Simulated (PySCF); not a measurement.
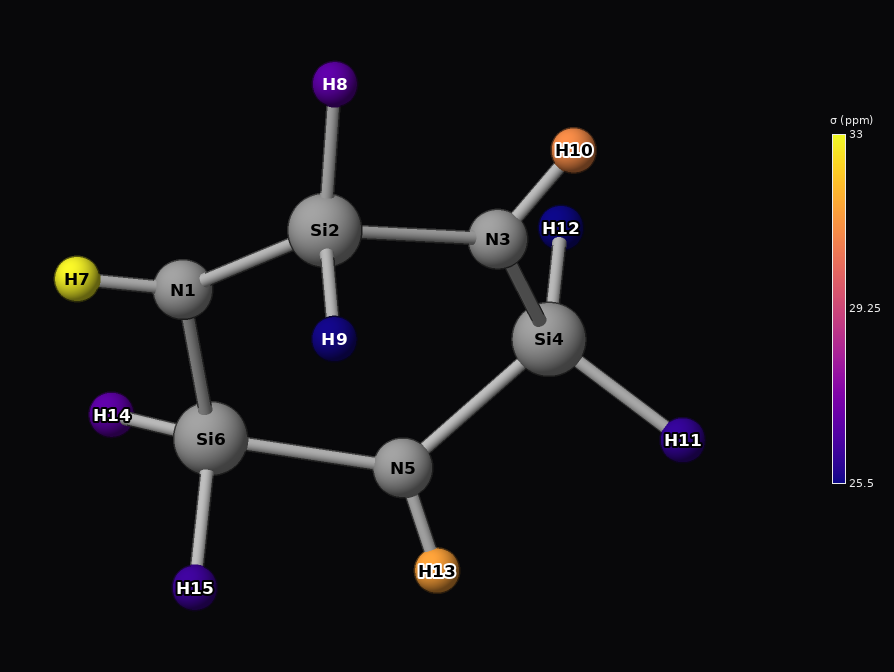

Atoms are coloured by their isotropic NMR shieldings (H only, the others grey). Geometry: a frame of a GFN2-xTB molecular-dynamics simulation, not a minimum. Level of theory: GIAO PBE0/pcSseg-1 NMR shielding, non-relativistic, gas phase (PySCF 2.14.0).

List the isotropic NMR shieldings of the H atoms.

| atom | σ (ppm) |
| --- | --- |
| H7 | 32.83 |
| H8 | 26.77 |
| H9 | 25.58 |
| H10 | 30.91 |
| H11 | 26.04 |
| H12 | 25.52 |
| H13 | 31.37 |
| H14 | 26.76 |
| H15 | 26.21 |

Run time: the PBE0/pcSseg-1 NMR shielding run behind this (15 atoms in its input) needed 50 s on one thread (processor not recorded).
